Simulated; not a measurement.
**Molecular dynamics of C₂H₇FSi (part 1 of 4)**

System: C₂H₇FSi.
Method: RHF/6-31G*.

It belongs to a series of runs on one base structure; here: dynamics from the highest image of the converged band. Figures and captions count atoms from 1; the log counts them from 0 in places.

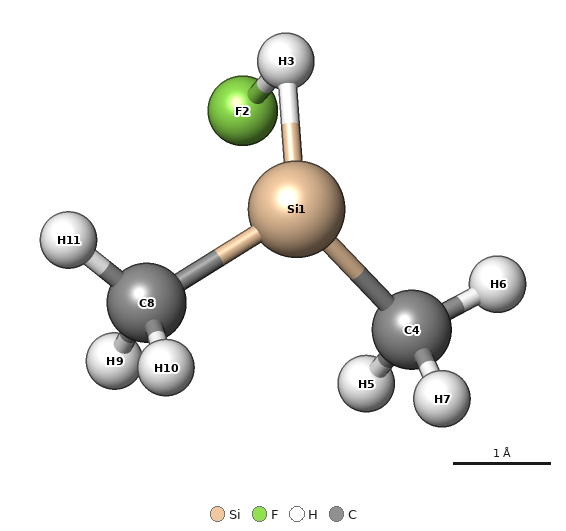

The input geometry (ball-and-stick view, seen at a tilt; atoms are numbered from 1 in the order of the input).

**Input file**
```yaml
crystal:
  periodic: [false, false, false]
  atoms:
    - { symbol: Si, position_ang: [0.301107, 0.026899, -0.457805] }
    - { symbol: F, position_ang: [0.690024, -0.128283, 1.429761] }
    - { symbol: H, position_ang: [1.53338, -0.044418, 0.658592] }
    - { symbol: C, position_ang: [-0.853914, 1.522381, -0.520308] }
    - { symbol: H, position_ang: [-1.710116, 1.381641, 0.135495] }
    - { symbol: H, position_ang: [-0.350385, 2.4393, -0.234666] }
    - { symbol: H, position_ang: [-1.23858, 1.658083, -1.529835] }
    - { symbol: C, position_ang: [-0.789113, -1.483894, -0.780007] }
    - { symbol: H, position_ang: [-1.670971, -1.476869, -0.143726] }
    - { symbol: H, position_ang: [-1.133851, -1.48279, -1.812914] }
    - { symbol: H, position_ang: [-0.253082, -2.412153, -0.614987] }
basis:
  gaussian: { orbitals: "6-31G*" }
hamiltonian:
  xc: hf
md:
  timestep: 0.5
  n_steps: 200
  ensemble: nve
  temperature: 300.0
  initial_velocities: maxwell_boltzmann
  seed: 2932
```

Command:
```bash
dft run input.yaml --threads 1 --pin off --max-ram 2048MiB --backend cpu --events-out ev --progress --plain --runs-dir out
```

**The program's output**
```
Engine: dft, aarch64-unknown-linux-gnu
Functional definition: HF
  exchange = exact_x
  correlation = 0
877 factors; integrals over basis functions are off by at most 4.7e-4 eV
mean field evaluation 1: about -12734.0914 eV, gradient 3.3e1 eV
mean field evaluation 2: about -12734.1417 eV, gradient 3.3e1 eV
mean field evaluation 4: about -12736.8164 eV, gradient 3.6e0 eV
mean field evaluation 8: about -12736.8660 eV, gradient 1.1e-3 eV
mean field -12736.86603850 eV, -468.0711935569 hartree, gradient 1.2e-5 eV, S^2 0.000000; 0 other end points of the search recorded, 0 dependent functions left out
the calculation of the forces begins
reference -12736.86603850 eV, -468.0711935569 hartree; 21, 21 occupied and 57, 57 virtual orbitals, 877 factors
md step     0: t =     0.00 fs  T =   300.0 K  F+E_penalty+E_count = -12736.86603850 eV  E_kin = 0.349002 eV  conserved = -12736.51703650 eV  (33 SCF iters)
these checks for a lower state are left out or cut short: starts, cluster_reference, orbital_swaps, neighbouring_geometries, increment
877 factors; integrals over basis functions are off by at most 4.7e-4 eV
mean field evaluation 16: about -12736.8531 eV, gradient 5.4e-4 eV
mean field -12736.85314676 eV, -468.0707197944 hartree, gradient 2.5e-5 eV, S^2 0.000000; 0 other end points of the search recorded, 0 dependent functions left out
the calculation of the forces begins
reference -12736.85314676 eV, -468.0707197944 hartree; 21, 21 occupied and 57, 57 virtual orbitals, 877 factors
md step     1: t =     0.50 fs  T =   289.1 K  F+E_penalty+E_count = -12736.85314676 eV  E_kin = 0.336273 eV  conserved = -12736.51687362 eV  (34 SCF iters)
[... from here on the SCF iterations and repeated set-up lines of each step are left out, up to the last step ...]
md step     2: t =     1.00 fs  T =   259.5 K  F+E_penalty+E_count = -12736.81807760 eV  E_kin = 0.301896 eV  conserved = -12736.51618127 eV  (34 SCF iters)
md step     3: t =     1.50 fs  T =   220.8 K  F+E_penalty+E_count = -12736.77198687 eV  E_kin = 0.256809 eV  conserved = -12736.51517829 eV  (34 SCF iters)
md step     4: t =     2.00 fs  T =   185.9 K  F+E_penalty+E_count = -12736.73058530 eV  E_kin = 0.216291 eV  conserved = -12736.51429477 eV  (26 SCF iters)
md step     5: t =     2.50 fs  T =   166.4 K  F+E_penalty+E_count = -12736.70754360 eV  E_kin = 0.193586 eV  conserved = -12736.51395714 eV  (25 SCF iters)
md step     6: t =     3.00 fs  T =   166.6 K  F+E_penalty+E_count = -12736.70808897 eV  E_kin = 0.193775 eV  conserved = -12736.51431433 eV  (25 SCF iters)
md step     7: t =     3.50 fs  T =   181.9 K  F+E_penalty+E_count = -12736.72677630 eV  E_kin = 0.211640 eV  conserved = -12736.51513650 eV  (26 SCF iters)
md step     8: t =     4.00 fs  T =   201.9 K  F+E_penalty+E_count = -12736.75089509 eV  E_kin = 0.234914 eV  conserved = -12736.51598074 eV  (34 SCF iters)
md step     9: t =     4.50 fs  T =   215.5 K  F+E_penalty+E_count = -12736.76713236 eV  E_kin = 0.250663 eV  conserved = -12736.51646898 eV  (35 SCF iters)
md step    10: t =     5.00 fs  T =   215.7 K  F+E_penalty+E_count = -12736.76742776 eV  E_kin = 0.250972 eV  conserved = -12736.51645571 eV  (34 SCF iters)
md step    11: t =     5.50 fs  T =   202.4 K  F+E_penalty+E_count = -12736.75142350 eV  E_kin = 0.235405 eV  conserved = -12736.51601893 eV  (35 SCF iters)
md step    12: t =     6.00 fs  T =   180.6 K  F+E_penalty+E_count = -12736.72547561 eV  E_kin = 0.210121 eV  conserved = -12736.51535429 eV  (36 SCF iters)
md step    13: t =     6.50 fs  T =   159.1 K  F+E_penalty+E_count = -12736.69972250 eV  E_kin = 0.185051 eV  conserved = -12736.51467105 eV  (36 SCF iters)
md step    14: t =     7.00 fs  T =   146.7 K  F+E_penalty+E_count = -12736.68480383 eV  E_kin = 0.170672 eV  conserved = -12736.51413230 eV  (27 SCF iters)
md step    15: t =     7.50 fs  T =   150.8 K  F+E_penalty+E_count = -12736.68921538 eV  E_kin = 0.175379 eV  conserved = -12736.51383598 eV  (27 SCF iters)
md step    16: t =     8.00 fs  T =   175.2 K  F+E_penalty+E_count = -12736.71767730 eV  E_kin = 0.203862 eV  conserved = -12736.51381557 eV  (27 SCF iters)
md step    17: t =     8.50 fs  T =   220.5 K  F+E_penalty+E_count = -12736.77056247 eV  E_kin = 0.256518 eV  conserved = -12736.51404485 eV  (34 SCF iters)
md step    18: t =     9.00 fs  T =   283.6 K  F+E_penalty+E_count = -12736.84434190 eV  E_kin = 0.329903 eV  conserved = -12736.51443923 eV  (34 SCF iters)
md step    19: t =     9.50 fs  T =   359.4 K  F+E_penalty+E_count = -12736.93301878 eV  E_kin = 0.418161 eV  conserved = -12736.51485790 eV  (34 SCF iters)
md step    20: t =    10.00 fs  T =   443.0 K  F+E_penalty+E_count = -12737.03048459 eV  E_kin = 0.515366 eV  conserved = -12736.51511824 eV  (34 SCF iters)
md step    21: t =    10.50 fs  T =   531.6 K  F+E_penalty+E_count = -12737.13350956 eV  E_kin = 0.618469 eV  conserved = -12736.51504014 eV  (34 SCF iters)
md step    22: t =    11.00 fs  T =   627.6 K  F+E_penalty+E_count = -12737.24460969 eV  E_kin = 0.730080 eV  conserved = -12736.51453011 eV  (32 SCF iters)
md step    23: t =    11.50 fs  T =   739.1 K  F+E_penalty+E_count = -12737.37345239 eV  E_kin = 0.859769 eV  conserved = -12736.51368304 eV  (33 SCF iters)
md step    24: t =    12.00 fs  T =   878.9 K  F+E_penalty+E_count = -12737.53526276 eV  E_kin = 1.022433 eV  conserved = -12736.51282945 eV  (32 SCF iters)
md step    25: t =    12.50 fs  T =  1060.0 K  F+E_penalty+E_count = -12737.74558953 eV  E_kin = 1.233147 eV  conserved = -12736.51244216 eV  (32 SCF iters)
md step    26: t =    13.00 fs  T =  1289.4 K  F+E_penalty+E_count = -12738.01294883 eV  E_kin = 1.500058 eV  conserved = -12736.51289096 eV  (32 SCF iters)
md step    27: t =    13.50 fs  T =  1563.5 K  F+E_penalty+E_count = -12738.33304265 eV  E_kin = 1.818841 eV  conserved = -12736.51420188 eV  (31 SCF iters)
md step    28: t =    14.00 fs  T =  1867.1 K  F+E_penalty+E_count = -12738.68814284 eV  E_kin = 2.172112 eV  conserved = -12736.51603036 eV  (31 SCF iters)
md step    29: t =    14.50 fs  T =  2178.4 K  F+E_penalty+E_count = -12739.05213215 eV  E_kin = 2.534251 eV  conserved = -12736.51788161 eV  (31 SCF iters)
md step    30: t =    15.00 fs  T =  2474.5 K  F+E_penalty+E_count = -12739.39808311 eV  E_kin = 2.878705 eV  conserved = -12736.51937826 eV  (31 SCF iters)
md step    31: t =    15.50 fs  T =  2737.0 K  F+E_penalty+E_count = -12739.70437510 eV  E_kin = 3.184005 eV  conserved = -12736.52037031 eV  (31 SCF iters)
md step    32: t =    16.00 fs  T =  2954.0 K  F+E_penalty+E_count = -12739.95742624 eV  E_kin = 3.436551 eV  conserved = -12736.52087488 eV  (30 SCF iters)
md step    33: t =    16.50 fs  T =  3120.9 K  F+E_penalty+E_count = -12740.15160073 eV  E_kin = 3.630630 eV  conserved = -12736.52097118 eV  (31 SCF iters)
md step    34: t =    17.00 fs  T =  3238.1 K  F+E_penalty+E_count = -12740.28774135 eV  E_kin = 3.766988 eV  conserved = -12736.52075349 eV  (31 SCF iters)
md step    35: t =    17.50 fs  T =  3310.2 K  F+E_penalty+E_count = -12740.37123768 eV  E_kin = 3.850904 eV  conserved = -12736.52033411 eV  (31 SCF iters)
md step    36: t =    18.00 fs  T =  3343.8 K  F+E_penalty+E_count = -12740.40987226 eV  E_kin = 3.890026 eV  conserved = -12736.51984630 eV  (31 SCF iters)
md step    37: t =    18.50 fs  T =  3345.7 K  F+E_penalty+E_count = -12740.41157355 eV  E_kin = 3.892151 eV  conserved = -12736.51942230 eV  (31 SCF iters)
md step    38: t =    19.00 fs  T =  3320.9 K  F+E_penalty+E_count = -12740.38243488 eV  E_kin = 3.863280 eV  conserved = -12736.51915513 eV  (31 SCF iters)
md step    39: t =    19.50 fs  T =  3272.0 K  F+E_penalty+E_count = -12740.32550789 eV  E_kin = 3.806442 eV  conserved = -12736.51906578 eV  (31 SCF iters)
md step    40: t =    20.00 fs  T =  3199.2 K  F+E_penalty+E_count = -12740.24079169 eV  E_kin = 3.721706 eV  conserved = -12736.51908600 eV  (30 SCF iters)
md step    41: t =    20.50 fs  T =  3101.0 K  F+E_penalty+E_count = -12740.12659181 eV  E_kin = 3.607524 eV  conserved = -12736.51906825 eV  (31 SCF iters)
md step    42: t =    21.00 fs  T =  2977.0 K  F+E_penalty+E_count = -12739.98203462 eV  E_kin = 3.463208 eV  conserved = -12736.51882660 eV  (32 SCF iters)
md step    43: t =    21.50 fs  T =  2829.6 K  F+E_penalty+E_count = -12739.81001725 eV  E_kin = 3.291796 eV  conserved = -12736.51822137 eV  (30 SCF iters)
md step    44: t =    22.00 fs  T =  2666.5 K  F+E_penalty+E_count = -12739.61928961 eV  E_kin = 3.102026 eV  conserved = -12736.51726371 eV  (31 SCF iters)
md step    45: t =    22.50 fs  T =  2499.7 K  F+E_penalty+E_count = -12739.42412497 eV  E_kin = 2.907945 eV  conserved = -12736.51617974 eV  (31 SCF iters)
md step    46: t =    23.00 fs  T =  2342.7 K  F+E_penalty+E_count = -12739.24073133 eV  E_kin = 2.725381 eV  conserved = -12736.51534996 eV  (31 SCF iters)
md step    47: t =    23.50 fs  T =  2206.0 K  F+E_penalty+E_count = -12739.08144466 eV  E_kin = 2.566341 eV  conserved = -12736.51510338 eV  (31 SCF iters)
md step    48: t =    24.00 fs  T =  2092.5 K  F+E_penalty+E_count = -12738.94979356 eV  E_kin = 2.434298 eV  conserved = -12736.51549550 eV  (31 SCF iters)
md step    49: t =    24.50 fs  T =  1997.2 K  F+E_penalty+E_count = -12738.83966655 eV  E_kin = 2.323406 eV  conserved = -12736.51626011 eV  (31 SCF iters)
md step    50: t =    25.00 fs  T =  1910.3 K  F+E_penalty+E_count = -12738.73926437 eV  E_kin = 2.222278 eV  conserved = -12736.51698602 eV  (31 SCF iters)
md step    51: t =    25.50 fs  T =  1822.3 K  F+E_penalty+E_count = -12738.63731053 eV  E_kin = 2.119957 eV  conserved = -12736.51735335 eV  (31 SCF iters)
md step    52: t =    26.00 fs  T =  1728.4 K  F+E_penalty+E_count = -12738.52801284 eV  E_kin = 2.010754 eV  conserved = -12736.51725883 eV  (31 SCF iters)
md step    53: t =    26.50 fs  T =  1629.8 K  F+E_penalty+E_count = -12738.41282818 eV  E_kin = 1.896040 eV  conserved = -12736.51678828 eV  (31 SCF iters)
md step    54: t =    27.00 fs  T =  1532.8 K  F+E_penalty+E_count = -12738.29928519 eV  E_kin = 1.783163 eV  conserved = -12736.51612186 eV  (30 SCF iters)
md step    55: t =    27.50 fs  T =  1446.5 K  F+E_penalty+E_count = -12738.19824057 eV  E_kin = 1.682793 eV  conserved = -12736.51544796 eV  (31 SCF iters)
md step    56: t =    28.00 fs  T =  1380.5 K  F+E_penalty+E_count = -12738.12089052 eV  E_kin = 1.605972 eV  conserved = -12736.51491880 eV  (31 SCF iters)
md step    57: t =    28.50 fs  T =  1342.4 K  F+E_penalty+E_count = -12738.07628456 eV  E_kin = 1.561643 eV  conserved = -12736.51464151 eV  (31 SCF iters)
md step    58: t =    29.00 fs  T =  1336.6 K  F+E_penalty+E_count = -12738.06956747 eV  E_kin = 1.554885 eV  conserved = -12736.51468294 eV  (31 SCF iters)
md step    59: t =    29.50 fs  T =  1363.2 K  F+E_penalty+E_count = -12738.10091019 eV  E_kin = 1.585830 eV  conserved = -12736.51508023 eV  (31 SCF iters)
md step    60: t =    30.00 fs  T =  1417.6 K  F+E_penalty+E_count = -12738.16500731 eV  E_kin = 1.649158 eV  conserved = -12736.51584902 eV  (31 SCF iters)
md step    61: t =    30.50 fs  T =  1490.6 K  F+E_penalty+E_count = -12738.25104050 eV  E_kin = 1.734052 eV  conserved = -12736.51698813 eV  (31 SCF iters)
md step    62: t =    31.00 fs  T =  1568.4 K  F+E_penalty+E_count = -12738.34306401 eV  E_kin = 1.824590 eV  conserved = -12736.51847436 eV  (31 SCF iters)
md step    63: t =    31.50 fs  T =  1633.8 K  F+E_penalty+E_count = -12738.42091279 eV  E_kin = 1.900681 eV  conserved = -12736.52023187 eV  (32 SCF iters)
md step    64: t =    32.00 fs  T =  1667.7 K  F+E_penalty+E_count = -12738.46213662 eV  E_kin = 1.940105 eV  conserved = -12736.52203179 eV  (32 SCF iters)
md step    65: t =    32.50 fs  T =  1653.1 K  F+E_penalty+E_count = -12738.44643090 eV  E_kin = 1.923150 eV  conserved = -12736.52328087 eV  (32 SCF iters)
md step    66: t =    33.00 fs  T =  1583.9 K  F+E_penalty+E_count = -12738.36539047 eV  E_kin = 1.842595 eV  conserved = -12736.52279507 eV  (31 SCF iters)
md step    67: t =    33.50 fs  T =  1479.0 K  F+E_penalty+E_count = -12738.23976062 eV  E_kin = 1.720635 eV  conserved = -12736.51912558 eV  (31 SCF iters)
md step    68: t =    34.00 fs  T =  1396.8 K  F+E_penalty+E_count = -12738.13732884 eV  E_kin = 1.624977 eV  conserved = -12736.51235190 eV  (31 SCF iters)
md step    69: t =    34.50 fs  T =  1426.0 K  F+E_penalty+E_count = -12738.16537154 eV  E_kin = 1.658962 eV  conserved = -12736.50640985 eV  (31 SCF iters)
md step    70: t =    35.00 fs  T =  1636.1 K  F+E_penalty+E_count = -12738.41053796 eV  E_kin = 1.903310 eV  conserved = -12736.50722752 eV  (30 SCF iters)
md step    71: t =    35.50 fs  T =  2013.7 K  F+E_penalty+E_count = -12738.85836948 eV  E_kin = 2.342629 eV  conserved = -12736.51574003 eV  (31 SCF iters)
md step    72: t =    36.00 fs  T =  2456.3 K  F+E_penalty+E_count = -12739.38348001 eV  E_kin = 2.857540 eV  conserved = -12736.52593962 eV  (30 SCF iters)
md step    73: t =    36.50 fs  T =  2837.0 K  F+E_penalty+E_count = -12739.83221301 eV  E_kin = 3.300431 eV  conserved = -12736.53178216 eV  (30 SCF iters)
md step    74: t =    37.00 fs  T =  3074.2 K  F+E_penalty+E_count = -12740.10850607 eV  E_kin = 3.576397 eV  conserved = -12736.53210906 eV  (30 SCF iters)
md step    75: t =    37.50 fs  T =  3151.3 K  F+E_penalty+E_count = -12740.19502089 eV  E_kin = 3.665979 eV  conserved = -12736.52904143 eV  (30 SCF iters)
md step    76: t =    38.00 fs  T =  3095.7 K  F+E_penalty+E_count = -12740.12627281 eV  E_kin = 3.601298 eV  conserved = -12736.52497438 eV  (30 SCF iters)
md step    77: t =    38.50 fs  T =  2951.3 K  F+E_penalty+E_count = -12739.95466557 eV  E_kin = 3.433324 eV  conserved = -12736.52134133 eV  (30 SCF iters)
md step    78: t =    39.00 fs  T =  2759.4 K  F+E_penalty+E_count = -12739.72882073 eV  E_kin = 3.210143 eV  conserved = -12736.51867796 eV  (30 SCF iters)
md step    79: t =    39.50 fs  T =  2551.0 K  F+E_penalty+E_count = -12739.48473207 eV  E_kin = 2.967723 eV  conserved = -12736.51700880 eV  (30 SCF iters)
md step    80: t =    40.00 fs  T =  2345.4 K  F+E_penalty+E_count = -12739.24466520 eV  E_kin = 2.728523 eV  conserved = -12736.51614207 eV  (30 SCF iters)
md step    81: t =    40.50 fs  T =  2152.2 K  F+E_penalty+E_count = -12739.01955666 eV  E_kin = 2.503733 eV  conserved = -12736.51582353 eV  (30 SCF iters)
md step    82: t =    41.00 fs  T =  1974.3 K  F+E_penalty+E_count = -12738.81260263 eV  E_kin = 2.296807 eV  conserved = -12736.51579532 eV  (29 SCF iters)
md step    83: t =    41.50 fs  T =  1811.4 K  F+E_penalty+E_count = -12738.62306459 eV  E_kin = 2.107246 eV  conserved = -12736.51581873 eV  (29 SCF iters)
md step    84: t =    42.00 fs  T =  1662.6 K  F+E_penalty+E_count = -12738.44984991 eV  E_kin = 1.934150 eV  conserved = -12736.51569993 eV  (29 SCF iters)
md step    85: t =    42.50 fs  T =  1529.3 K  F+E_penalty+E_count = -12738.29440360 eV  E_kin = 1.779072 eV  conserved = -12736.51533138 eV  (30 SCF iters)
md step    86: t =    43.00 fs  T =  1416.2 K  F+E_penalty+E_count = -12738.16222121 eV  E_kin = 1.647480 eV  conserved = -12736.51474118 eV  (29 SCF iters)
md step    87: t =    43.50 fs  T =  1330.8 K  F+E_penalty+E_count = -12738.06226304 eV  E_kin = 1.548157 eV  conserved = -12736.51410593 eV  (31 SCF iters)
md step    88: t =    44.00 fs  T =  1281.2 K  F+E_penalty+E_count = -12738.00415947 eV  E_kin = 1.490480 eV  conserved = -12736.51367956 eV  (31 SCF iters)
md step    89: t =    44.50 fs  T =  1272.8 K  F+E_penalty+E_count = -12737.99433917 eV  E_kin = 1.480689 eV  conserved = -12736.51364982 eV  (30 SCF iters)
md step    90: t =    45.00 fs  T =  1305.9 K  F+E_penalty+E_count = -12738.03322304 eV  E_kin = 1.519205 eV  conserved = -12736.51401840 eV  (30 SCF iters)
md step    91: t =    45.50 fs  T =  1375.9 K  F+E_penalty+E_count = -12738.11523222 eV  E_kin = 1.600629 eV  conserved = -12736.51460306 eV  (30 SCF iters)
md step    92: t =    46.00 fs  T =  1475.4 K  F+E_penalty+E_count = -12738.23155758 eV  E_kin = 1.716400 eV  conserved = -12736.51515724 eV  (30 SCF iters)
md step    93: t =    46.50 fs  T =  1597.5 K  F+E_penalty+E_count = -12738.37393661 eV  E_kin = 1.858433 eV  conserved = -12736.51550312 eV  (31 SCF iters)
md step    94: t =    47.00 fs  T =  1738.0 K  F+E_penalty+E_count = -12738.53744239 eV  E_kin = 2.021850 eV  conserved = -12736.51559275 eV  (31 SCF iters)
md step    95: t =    47.50 fs  T =  1896.1 K  F+E_penalty+E_count = -12738.72129329 eV  E_kin = 2.205798 eV  conserved = -12736.51549541 eV  (30 SCF iters)
md step    96: t =    48.00 fs  T =  2073.7 K  F+E_penalty+E_count = -12738.92781793 eV  E_kin = 2.412463 eV  conserved = -12736.51535488 eV  (31 SCF iters)
md step    97: t =    48.50 fs  T =  2273.5 K  F+E_penalty+E_count = -12739.16024693 eV  E_kin = 2.644899 eV  conserved = -12736.51534810 eV  (31 SCF iters)
md step    98: t =    49.00 fs  T =  2496.5 K  F+E_penalty+E_count = -12739.41997462 eV  E_kin = 2.904305 eV  conserved = -12736.51566947 eV  (31 SCF iters)
md step    99: t =    49.50 fs  T =  2739.6 K  F+E_penalty+E_count = -12739.70359321 eV  E_kin = 3.187050 eV  conserved = -12736.51654299 eV  (30 SCF iters)
md step   100: t =    50.00 fs  T =  2992.6 K  F+E_penalty+E_count = -12739.99962922 eV  E_kin = 3.481378 eV  conserved = -12736.51825135 eV  (30 SCF iters)
md step   101: t =    50.50 fs  T =  3235.1 K  F+E_penalty+E_count = -12740.28470285 eV  E_kin = 3.763559 eV  conserved = -12736.52114394 eV  (30 SCF iters)
md step   102: t =    51.00 fs  T =  3432.8 K  F+E_penalty+E_count = -12740.51912995 eV  E_kin = 3.993561 eV  conserved = -12736.52556910 eV  (30 SCF iters)
md step   103: t =    51.50 fs  T =  3534.4 K  F+E_penalty+E_count = -12740.64333346 eV  E_kin = 4.111767 eV  conserved = -12736.53156692 eV  (30 SCF iters)
md step   104: t =    52.00 fs  T =  3474.5 K  F+E_penalty+E_count = -12740.58007673 eV  E_kin = 4.042001 eV  conserved = -12736.53807546 eV  (31 SCF iters)
md step   105: t =    52.50 fs  T =  3191.6 K  F+E_penalty+E_count = -12740.25446422 eV  E_kin = 3.712884 eV  conserved = -12736.54158029 eV  (31 SCF iters)
md step   106: t =    53.00 fs  T =  2676.3 K  F+E_penalty+E_count = -12739.64925327 eV  E_kin = 3.113451 eV  conserved = -12736.53580184 eV  (31 SCF iters)
md step   107: t =    53.50 fs  T =  2040.5 K  F+E_penalty+E_count = -12738.89118644 eV  E_kin = 2.373759 eV  conserved = -12736.51742744 eV  (30 SCF iters)
```

The run behind this (11 atoms in its input) took 3.7 min of wall time on one thread of Arm Neoverse V2, with a peak memory of 0.14 GiB. The host was shared, and the program was a development build.
